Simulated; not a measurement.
SnH3Cl2F: molecular dynamics (part 1 of 5)

SnH3Cl2F, computed with RHF/def2-SVP.

It belongs to a series of runs on one base structure; here: dynamics from the highest image of the converged band.

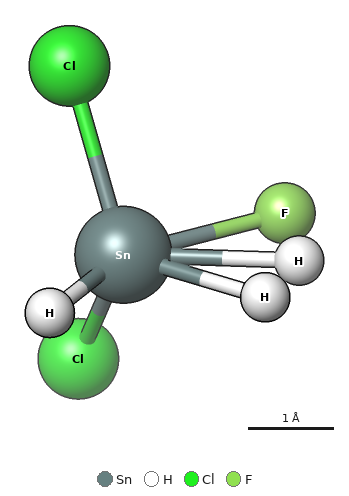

The structure as given in the input (ball-and-stick view, seen at a tilt). Sticks mark near contacts. Bond lengths as drawn: Cl–Sn 2.32 to 2.33 Å, F–Sn 2.13 Å and H–Sn 1.69 to 2.09 Å.

The input:
```yaml
crystal:
  periodic: [false, false, false]
  atoms:
    - { symbol: Sn, position_ang: [0.139749, -0.261962, -0.105355] }
    - { symbol: H, position_ang: [-0.043699, 0.110282, 1.866572] }
    - { symbol: Cl, position_ang: [2.173981, 0.153421, -1.151844] }
    - { symbol: H, position_ang: [-0.816572, 1.109363, -0.371963] }
    - { symbol: Cl, position_ang: [-1.036863, -2.068928, -0.972926] }
    - { symbol: F, position_ang: [1.10553, -1.529006, 1.312056] }
    - { symbol: H, position_ang: [0.524573, -0.684972, 1.90656] }
basis:
  gaussian: { orbitals: def2-SVP }
hamiltonian:
  xc: hf
md:
  timestep: 0.5
  n_steps: 200
  ensemble: nve
  temperature: 300.0
  initial_velocities: maxwell_boltzmann
  seed: 5105
```

Launched with:
```bash
dft run input.yaml --threads 1 --pin off --max-ram 2048MiB --backend cpu --events-out ev --progress --plain --runs-dir out
```

The program's output:
```
Engine: dft, aarch64-unknown-linux-gnu
Functional definition: HF
  exchange = exact_x
  correlation = 0
1012 factors; integrals over basis functions are off by at most 3.7e-4 eV
mean field evaluation 1: about -33553.4138 eV, gradient 3.1e1 eV
mean field evaluation 2: about -33553.5192 eV, gradient 3.1e1 eV
mean field evaluation 4: about -33555.8997 eV, gradient 2.2e0 eV
mean field evaluation 8: about -33555.9243 eV, gradient 2.0e-4 eV
mean field -33555.92426798 eV, -1233.1574718257 hartree, gradient 3.4e-5 eV, S^2 0.000000; 0 other end points of the search recorded, 0 dependent functions left out
the calculation of the forces begins
reference -33555.92426798 eV, -1233.1574718257 hartree; 34, 34 occupied and 57, 57 virtual orbitals, 1012 factors
md step     0: t =     0.00 fs  T =   300.0 K  F+E_penalty+E_count = -33555.92426798 eV  E_kin = 0.193890 eV  conserved = -33555.73037798 eV  (35 SCF iters)
these checks for a lower state are left out or cut short: starts, cluster_reference, orbital_swaps, neighbouring_geometries, increment
1012 factors; integrals over basis functions are off by at most 3.8e-4 eV
mean field evaluation 16: about -33555.9238 eV, gradient 8.5e-3 eV
mean field -33555.92380945 eV, -1233.1574549753 hartree, gradient 2.6e-5 eV, S^2 0.000000; 0 other end points of the search recorded, 0 dependent functions left out
the calculation of the forces begins
reference -33555.92380945 eV, -1233.1574549753 hartree; 34, 34 occupied and 57, 57 virtual orbitals, 1012 factors
md step     1: t =     0.50 fs  T =   299.3 K  F+E_penalty+E_count = -33555.92380945 eV  E_kin = 0.193460 eV  conserved = -33555.73034992 eV  (38 SCF iters)
[... from here on the SCF iterations and repeated set-up lines of each step are left out, up to the last step ...]
md step     2: t =     1.00 fs  T =   297.7 K  F+E_penalty+E_count = -33555.92269918 eV  E_kin = 0.192403 eV  conserved = -33555.73029614 eV  (38 SCF iters)
md step     3: t =     1.50 fs  T =   296.3 K  F+E_penalty+E_count = -33555.92173881 eV  E_kin = 0.191522 eV  conserved = -33555.73021677 eV  (39 SCF iters)
md step     4: t =     2.00 fs  T =   297.1 K  F+E_penalty+E_count = -33555.92214328 eV  E_kin = 0.192030 eV  conserved = -33555.73011309 eV  (39 SCF iters)
md step     5: t =     2.50 fs  T =   302.5 K  F+E_penalty+E_count = -33555.92552302 eV  E_kin = 0.195535 eV  conserved = -33555.72998842 eV  (39 SCF iters)
md step     6: t =     3.00 fs  T =   315.6 K  F+E_penalty+E_count = -33555.93383488 eV  E_kin = 0.203983 eV  conserved = -33555.72985145 eV  (39 SCF iters)
md step     7: t =     3.50 fs  T =   339.7 K  F+E_penalty+E_count = -33555.94925858 eV  E_kin = 0.219537 eV  conserved = -33555.72972186 eV  (39 SCF iters)
md step     8: t =     4.00 fs  T =   378.0 K  F+E_penalty+E_count = -33555.97391659 eV  E_kin = 0.244278 eV  conserved = -33555.72963903 eV  (39 SCF iters)
md step     9: t =     4.50 fs  T =   432.7 K  F+E_penalty+E_count = -33556.00931319 eV  E_kin = 0.279641 eV  conserved = -33555.72967171 eV  (39 SCF iters)
md step    10: t =     5.00 fs  T =   503.6 K  F+E_penalty+E_count = -33556.05537686 eV  E_kin = 0.325462 eV  conserved = -33555.72991534 eV  (39 SCF iters)
md step    11: t =     5.50 fs  T =   586.0 K  F+E_penalty+E_count = -33556.10919684 eV  E_kin = 0.378750 eV  conserved = -33555.73044642 eV  (38 SCF iters)
md step    12: t =     6.00 fs  T =   670.0 K  F+E_penalty+E_count = -33556.16418913 eV  E_kin = 0.432991 eV  conserved = -33555.73119806 eV  (38 SCF iters)
md step    13: t =     6.50 fs  T =   742.3 K  F+E_penalty+E_count = -33556.21152992 eV  E_kin = 0.479747 eV  conserved = -33555.73178251 eV  (38 SCF iters)
md step    14: t =     7.00 fs  T =   796.2 K  F+E_penalty+E_count = -33556.24611179 eV  E_kin = 0.514582 eV  conserved = -33555.73152945 eV  (38 SCF iters)
md step    15: t =     7.50 fs  T =   843.9 K  F+E_penalty+E_count = -33556.27560526 eV  E_kin = 0.545408 eV  conserved = -33555.73019696 eV  (38 SCF iters)
md step    16: t =     8.00 fs  T =   917.7 K  F+E_penalty+E_count = -33556.32203496 eV  E_kin = 0.593111 eV  conserved = -33555.72892432 eV  (38 SCF iters)
md step    17: t =     8.50 fs  T =  1044.3 K  F+E_penalty+E_count = -33556.40429047 eV  E_kin = 0.674914 eV  conserved = -33555.72937602 eV  (38 SCF iters)
md step    18: t =     9.00 fs  T =  1213.1 K  F+E_penalty+E_count = -33556.51536004 eV  E_kin = 0.784042 eV  conserved = -33555.73131781 eV  (60 SCF iters)
md step    19: t =     9.50 fs  T =  1381.8 K  F+E_penalty+E_count = -33556.62595032 eV  E_kin = 0.893077 eV  conserved = -33555.73287334 eV  (38 SCF iters)
md step    20: t =    10.00 fs  T =  1513.3 K  F+E_penalty+E_count = -33556.71105748 eV  E_kin = 0.978057 eV  conserved = -33555.73300096 eV  (38 SCF iters)
md step    21: t =    10.50 fs  T =  1600.4 K  F+E_penalty+E_count = -33556.76644381 eV  E_kin = 1.034370 eV  conserved = -33555.73207411 eV  (38 SCF iters)
md step    22: t =    11.00 fs  T =  1661.4 K  F+E_penalty+E_count = -33556.80466474 eV  E_kin = 1.073783 eV  conserved = -33555.73088181 eV  (38 SCF iters)
md step    23: t =    11.50 fs  T =  1722.9 K  F+E_penalty+E_count = -33556.84346204 eV  E_kin = 1.113486 eV  conserved = -33555.72997638 eV  (38 SCF iters)
md step    24: t =    12.00 fs  T =  1805.8 K  F+E_penalty+E_count = -33556.89674750 eV  E_kin = 1.167115 eV  conserved = -33555.72963277 eV  (38 SCF iters)
md step    25: t =    12.50 fs  T =  1918.3 K  F+E_penalty+E_count = -33556.96977880 eV  E_kin = 1.239808 eV  conserved = -33555.72997069 eV  (39 SCF iters)
md step    26: t =    13.00 fs  T =  2051.9 K  F+E_penalty+E_count = -33557.05712465 eV  E_kin = 1.326139 eV  conserved = -33555.73098527 eV  (39 SCF iters)
md step    27: t =    13.50 fs  T =  2182.7 K  F+E_penalty+E_count = -33557.14310861 eV  E_kin = 1.410699 eV  conserved = -33555.73240930 eV  (39 SCF iters)
md step    28: t =    14.00 fs  T =  2279.6 K  F+E_penalty+E_count = -33557.20678109 eV  E_kin = 1.473304 eV  conserved = -33555.73347672 eV  (39 SCF iters)
md step    29: t =    14.50 fs  T =  2322.9 K  F+E_penalty+E_count = -33557.23433677 eV  E_kin = 1.501307 eV  conserved = -33555.73302943 eV  (38 SCF iters)
md step    30: t =    15.00 fs  T =  2328.5 K  F+E_penalty+E_count = -33557.23565268 eV  E_kin = 1.504890 eV  conserved = -33555.73076298 eV  (38 SCF iters)
md step    31: t =    15.50 fs  T =  2347.5 K  F+E_penalty+E_count = -33557.24592821 eV  E_kin = 1.517166 eV  conserved = -33555.72876267 eV  (38 SCF iters)
md step    32: t =    16.00 fs  T =  2421.1 K  F+E_penalty+E_count = -33557.29428521 eV  E_kin = 1.564748 eV  conserved = -33555.72953734 eV  (38 SCF iters)
md step    33: t =    16.50 fs  T =  2533.5 K  F+E_penalty+E_count = -33557.36946587 eV  E_kin = 1.637382 eV  conserved = -33555.73208365 eV  (38 SCF iters)
md step    34: t =    17.00 fs  T =  2630.1 K  F+E_penalty+E_count = -33557.43337974 eV  E_kin = 1.699826 eV  conserved = -33555.73355368 eV  (38 SCF iters)
md step    35: t =    17.50 fs  T =  2674.2 K  F+E_penalty+E_count = -33557.46146323 eV  E_kin = 1.728352 eV  conserved = -33555.73311156 eV  (37 SCF iters)
md step    36: t =    18.00 fs  T =  2670.4 K  F+E_penalty+E_count = -33557.45756934 eV  E_kin = 1.725864 eV  conserved = -33555.73170531 eV  (38 SCF iters)
md step    37: t =    18.50 fs  T =  2648.0 K  F+E_penalty+E_count = -33557.44178653 eV  E_kin = 1.711404 eV  conserved = -33555.73038294 eV  (38 SCF iters)
md step    38: t =    19.00 fs  T =  2637.9 K  F+E_penalty+E_count = -33557.43452124 eV  E_kin = 1.704889 eV  conserved = -33555.72963258 eV  (38 SCF iters)
md step    39: t =    19.50 fs  T =  2658.2 K  F+E_penalty+E_count = -33557.44763091 eV  E_kin = 1.718002 eV  conserved = -33555.72962904 eV  (38 SCF iters)
md step    40: t =    20.00 fs  T =  2709.0 K  F+E_penalty+E_count = -33557.48118938 eV  E_kin = 1.750814 eV  conserved = -33555.73037494 eV  (37 SCF iters)
md step    41: t =    20.50 fs  T =  2772.3 K  F+E_penalty+E_count = -33557.52345185 eV  E_kin = 1.791736 eV  conserved = -33555.73171558 eV  (38 SCF iters)
md step    42: t =    21.00 fs  T =  2817.3 K  F+E_penalty+E_count = -33557.55393738 eV  E_kin = 1.820799 eV  conserved = -33555.73313819 eV  (28 SCF iters)
md step    43: t =    21.50 fs  T =  2814.0 K  F+E_penalty+E_count = -33557.55231989 eV  E_kin = 1.818709 eV  conserved = -33555.73361112 eV  (28 SCF iters)
md step    44: t =    22.00 fs  T =  2757.5 K  F+E_penalty+E_count = -33557.51431312 eV  E_kin = 1.782148 eV  conserved = -33555.73216471 eV  (28 SCF iters)
md step    45: t =    22.50 fs  T =  2683.8 K  F+E_penalty+E_count = -33557.46413260 eV  E_kin = 1.734530 eV  conserved = -33555.72960269 eV  (28 SCF iters)
md step    46: t =    23.00 fs  T =  2647.6 K  F+E_penalty+E_count = -33557.43997064 eV  E_kin = 1.711172 eV  conserved = -33555.72879910 eV  (27 SCF iters)
md step    47: t =    23.50 fs  T =  2665.4 K  F+E_penalty+E_count = -33557.45343556 eV  E_kin = 1.722637 eV  conserved = -33555.73079859 eV  (28 SCF iters)
md step    48: t =    24.00 fs  T =  2695.8 K  F+E_penalty+E_count = -33557.47538861 eV  E_kin = 1.742287 eV  conserved = -33555.73310136 eV  (28 SCF iters)
md step    49: t =    24.50 fs  T =  2686.9 K  F+E_penalty+E_count = -33557.47014811 eV  E_kin = 1.736574 eV  conserved = -33555.73357438 eV  (27 SCF iters)
md step    50: t =    25.00 fs  T =  2622.8 K  F+E_penalty+E_count = -33557.42758799 eV  E_kin = 1.695106 eV  conserved = -33555.73248202 eV  (27 SCF iters)
md step    51: t =    25.50 fs  T =  2523.8 K  F+E_penalty+E_count = -33557.36210876 eV  E_kin = 1.631134 eV  conserved = -33555.73097524 eV  (28 SCF iters)
md step    52: t =    26.00 fs  T =  2423.5 K  F+E_penalty+E_count = -33557.29617481 eV  E_kin = 1.566336 eV  conserved = -33555.72983908 eV  (27 SCF iters)
md step    53: t =    26.50 fs  T =  2349.0 K  F+E_penalty+E_count = -33557.24751008 eV  E_kin = 1.518127 eV  conserved = -33555.72938321 eV  (35 SCF iters)
md step    54: t =    27.00 fs  T =  2311.1 K  F+E_penalty+E_count = -33557.22337287 eV  E_kin = 1.493696 eV  conserved = -33555.72967689 eV  (28 SCF iters)
md step    55: t =    27.50 fs  T =  2303.0 K  F+E_penalty+E_count = -33557.21910530 eV  E_kin = 1.488443 eV  conserved = -33555.73066264 eV  (27 SCF iters)
md step    56: t =    28.00 fs  T =  2301.3 K  F+E_penalty+E_count = -33557.21935876 eV  E_kin = 1.487304 eV  conserved = -33555.73205450 eV  (27 SCF iters)
md step    57: t =    28.50 fs  T =  2275.0 K  F+E_penalty+E_count = -33557.20342820 eV  E_kin = 1.470325 eV  conserved = -33555.73310332 eV  (27 SCF iters)
md step    58: t =    29.00 fs  T =  2204.7 K  F+E_penalty+E_count = -33557.15753793 eV  E_kin = 1.424868 eV  conserved = -33555.73266979 eV  (28 SCF iters)
md step    59: t =    29.50 fs  T =  2105.7 K  F+E_penalty+E_count = -33557.09128693 eV  E_kin = 1.360891 eV  conserved = -33555.73039608 eV  (27 SCF iters)
md step    60: t =    30.00 fs  T =  2029.8 K  F+E_penalty+E_count = -33557.04015260 eV  E_kin = 1.311881 eV  conserved = -33555.72827202 eV  (27 SCF iters)
md step    61: t =    30.50 fs  T =  2021.3 K  F+E_penalty+E_count = -33557.03523692 eV  E_kin = 1.306356 eV  conserved = -33555.72888094 eV  (38 SCF iters)
md step    62: t =    31.00 fs  T =  2067.8 K  F+E_penalty+E_count = -33557.06779031 eV  E_kin = 1.336389 eV  conserved = -33555.73140112 eV  (37 SCF iters)
md step    63: t =    31.50 fs  T =  2115.6 K  F+E_penalty+E_count = -33557.10028735 eV  E_kin = 1.367315 eV  conserved = -33555.73297252 eV  (38 SCF iters)
md step    64: t =    32.00 fs  T =  2126.2 K  F+E_penalty+E_count = -33557.10680845 eV  E_kin = 1.374181 eV  conserved = -33555.73262777 eV  (37 SCF iters)
md step    65: t =    32.50 fs  T =  2101.8 K  F+E_penalty+E_count = -33557.08968312 eV  E_kin = 1.358413 eV  conserved = -33555.73127033 eV  (37 SCF iters)
md step    66: t =    33.00 fs  T =  2070.6 K  F+E_penalty+E_count = -33557.06814991 eV  E_kin = 1.338204 eV  conserved = -33555.72994557 eV  (37 SCF iters)
md step    67: t =    33.50 fs  T =  2062.8 K  F+E_penalty+E_count = -33557.06239861 eV  E_kin = 1.333208 eV  conserved = -33555.72919057 eV  (27 SCF iters)
md step    68: t =    34.00 fs  T =  2096.8 K  F+E_penalty+E_count = -33557.08431731 eV  E_kin = 1.355143 eV  conserved = -33555.72917469 eV  (28 SCF iters)
md step    69: t =    34.50 fs  T =  2172.7 K  F+E_penalty+E_count = -33557.13415090 eV  E_kin = 1.404246 eV  conserved = -33555.72990490 eV  (27 SCF iters)
md step    70: t =    35.00 fs  T =  2273.1 K  F+E_penalty+E_count = -33557.20034455 eV  E_kin = 1.469104 eV  conserved = -33555.73124046 eV  (27 SCF iters)
md step    71: t =    35.50 fs  T =  2366.8 K  F+E_penalty+E_count = -33557.26236388 eV  E_kin = 1.529658 eV  conserved = -33555.73270627 eV  (27 SCF iters)
md step    72: t =    36.00 fs  T =  2422.6 K  F+E_penalty+E_count = -33557.29901537 eV  E_kin = 1.565703 eV  conserved = -33555.73331213 eV  (27 SCF iters)
md step    73: t =    36.50 fs  T =  2431.9 K  F+E_penalty+E_count = -33557.30381601 eV  E_kin = 1.571768 eV  conserved = -33555.73204822 eV  (28 SCF iters)
md step    74: t =    37.00 fs  T =  2427.3 K  F+E_penalty+E_count = -33557.29827327 eV  E_kin = 1.568734 eV  conserved = -33555.72953968 eV  (27 SCF iters)
md step    75: t =    37.50 fs  T =  2462.3 K  F+E_penalty+E_count = -33557.31997781 eV  E_kin = 1.591417 eV  conserved = -33555.72856105 eV  (28 SCF iters)
md step    76: t =    38.00 fs  T =  2556.9 K  F+E_penalty+E_count = -33557.38296537 eV  E_kin = 1.652530 eV  conserved = -33555.73043513 eV  (27 SCF iters)
md step    77: t =    38.50 fs  T =  2672.1 K  F+E_penalty+E_count = -33557.45985025 eV  E_kin = 1.726999 eV  conserved = -33555.73285097 eV  (35 SCF iters)
md step    78: t =    39.00 fs  T =  2753.9 K  F+E_penalty+E_count = -33557.51336832 eV  E_kin = 1.779841 eV  conserved = -33555.73352698 eV  (27 SCF iters)
md step    79: t =    39.50 fs  T =  2781.6 K  F+E_penalty+E_count = -33557.53029766 eV  E_kin = 1.797727 eV  conserved = -33555.73257038 eV  (27 SCF iters)
md step    80: t =    40.00 fs  T =  2772.2 K  F+E_penalty+E_count = -33557.52275670 eV  E_kin = 1.791641 eV  conserved = -33555.73111574 eV  (28 SCF iters)
md step    81: t =    40.50 fs  T =  2757.5 K  F+E_penalty+E_count = -33557.51218377 eV  E_kin = 1.782196 eV  conserved = -33555.72998780 eV  (27 SCF iters)
md step    82: t =    41.00 fs  T =  2764.2 K  F+E_penalty+E_count = -33557.51603133 eV  E_kin = 1.786507 eV  conserved = -33555.72952461 eV  (29 SCF iters)
md step    83: t =    41.50 fs  T =  2803.3 K  F+E_penalty+E_count = -33557.54158241 eV  E_kin = 1.811779 eV  conserved = -33555.72980301 eV  (28 SCF iters)
md step    84: t =    42.00 fs  T =  2867.8 K  F+E_penalty+E_count = -33557.58427431 eV  E_kin = 1.853487 eV  conserved = -33555.73078688 eV  (28 SCF iters)
md step    85: t =    42.50 fs  T =  2934.3 K  F+E_penalty+E_count = -33557.62866487 eV  E_kin = 1.896453 eV  conserved = -33555.73221139 eV  (28 SCF iters)
md step    86: t =    43.00 fs  T =  2970.7 K  F+E_penalty+E_count = -33557.65335133 eV  E_kin = 1.919981 eV  conserved = -33555.73337012 eV  (29 SCF iters)
md step    87: t =    43.50 fs  T =  2954.6 K  F+E_penalty+E_count = -33557.64266330 eV  E_kin = 1.909535 eV  conserved = -33555.73312876 eV  (27 SCF iters)
md step    88: t =    44.00 fs  T =  2896.9 K  F+E_penalty+E_count = -33557.60323947 eV  E_kin = 1.872247 eV  conserved = -33555.73099291 eV  (28 SCF iters)
md step    89: t =    44.50 fs  T =  2846.8 K  F+E_penalty+E_count = -33557.56864710 eV  E_kin = 1.839885 eV  conserved = -33555.72876204 eV  (27 SCF iters)
md step    90: t =    45.00 fs  T =  2850.8 K  F+E_penalty+E_count = -33557.57158426 eV  E_kin = 1.842442 eV  conserved = -33555.72914220 eV  (28 SCF iters)
md step    91: t =    45.50 fs  T =  2901.0 K  F+E_penalty+E_count = -33557.60655522 eV  E_kin = 1.874926 eV  conserved = -33555.73162885 eV  (27 SCF iters)
md step    92: t =    46.00 fs  T =  2945.0 K  F+E_penalty+E_count = -33557.63667144 eV  E_kin = 1.903327 eV  conserved = -33555.73334476 eV  (29 SCF iters)
md step    93: t =    46.50 fs  T =  2941.2 K  F+E_penalty+E_count = -33557.63399986 eV  E_kin = 1.900883 eV  conserved = -33555.73311680 eV  (27 SCF iters)
md step    94: t =    47.00 fs  T =  2889.2 K  F+E_penalty+E_count = -33557.59905106 eV  E_kin = 1.867283 eV  conserved = -33555.73176811 eV  (29 SCF iters)
md step    95: t =    47.50 fs  T =  2816.7 K  F+E_penalty+E_count = -33557.55080898 eV  E_kin = 1.820434 eV  conserved = -33555.73037538 eV  (27 SCF iters)
md step    96: t =    48.00 fs  T =  2755.6 K  F+E_penalty+E_count = -33557.51045924 eV  E_kin = 1.780942 eV  conserved = -33555.72951738 eV  (27 SCF iters)
md step    97: t =    48.50 fs  T =  2726.5 K  F+E_penalty+E_count = -33557.49151291 eV  E_kin = 1.762127 eV  conserved = -33555.72938583 eV  (29 SCF iters)
md step    98: t =    49.00 fs  T =  2732.6 K  F+E_penalty+E_count = -33557.49607651 eV  E_kin = 1.766077 eV  conserved = -33555.72999942 eV  (27 SCF iters)
md step    99: t =    49.50 fs  T =  2759.1 K  F+E_penalty+E_count = -33557.51445794 eV  E_kin = 1.783222 eV  conserved = -33555.73123570 eV  (28 SCF iters)
md step   100: t =    50.00 fs  T =  2777.4 K  F+E_penalty+E_count = -33557.52765905 eV  E_kin = 1.795004 eV  conserved = -33555.73265502 eV  (29 SCF iters)
md step   101: t =    50.50 fs  T =  2757.0 K  F+E_penalty+E_count = -33557.51514571 eV  E_kin = 1.781842 eV  conserved = -33555.73330376 eV  (27 SCF iters)
md step   102: t =    51.00 fs  T =  2688.6 K  F+E_penalty+E_count = -33557.46978868 eV  E_kin = 1.737662 eV  conserved = -33555.73212699 eV  (61 SCF iters)
md step   103: t =    51.50 fs  T =  2603.2 K  F+E_penalty+E_count = -33557.41200852 eV  E_kin = 1.682438 eV  conserved = -33555.72957040 eV  (39 SCF iters)
md step   104: t =    52.00 fs  T =  2556.2 K  F+E_penalty+E_count = -33557.38040076 eV  E_kin = 1.652066 eV  conserved = -33555.72833524 eV  (39 SCF iters)
md step   105: t =    52.50 fs  T =  2572.9 K  F+E_penalty+E_count = -33557.39284307 eV  E_kin = 1.662834 eV  conserved = -33555.73000875 eV  (40 SCF iters)
md step   106: t =    53.00 fs  T =  2618.8 K  F+E_penalty+E_count = -33557.42501894 eV  E_kin = 1.692556 eV  conserved = -33555.73246342 eV  (39 SCF iters)
md step   107: t =    53.50 fs  T =  2639.8 K  F+E_penalty+E_count = -33557.43936833 eV  E_kin = 1.706099 eV  conserved = -33555.73326969 eV  (39 SCF iters)
md step   108: t =    54.00 fs  T =  2612.5 K  F+E_penalty+E_count = -33557.42082690 eV  E_kin = 1.688445 eV  conserved = -33555.73238205 eV  (39 SCF iters)
md step   109: t =    54.50 fs  T =  2552.2 K  F+E_penalty+E_count = -33557.38040064 eV  E_kin = 1.649478 eV  conserved = -33555.73092266 eV  (39 SCF iters)
md step   110: t =    55.00 fs  T =  2490.8 K  F+E_penalty+E_count = -33557.33953582 eV  E_kin = 1.609781 eV  conserved = -33555.72975495 eV  (39 SCF iters)
md step   111: t =    55.50 fs  T =  2455.6 K  F+E_penalty+E_count = -33557.31630447 eV  E_kin = 1.587061 eV  conserved = -33555.72924388 eV  (39 SCF iters)
md step   112: t =    56.00 fs  T =  2459.1 K  F+E_penalty+E_count = -33557.31879538 eV  E_kin = 1.589315 eV  conserved = -33555.72948061 eV  (39 SCF iters)
md step   113: t =    56.50 fs  T =  2495.4 K  F+E_penalty+E_count = -33557.34322334 eV  E_kin = 1.612797 eV  conserved = -33555.73042590 eV  (39 SCF iters)
```

The run behind this (7 atoms in its input) took 7.3 min (wall time) on one thread of Arm Neoverse V1, with a peak memory of 0.19 GiB. The host was shared, so the time is rough. The program was a development build.
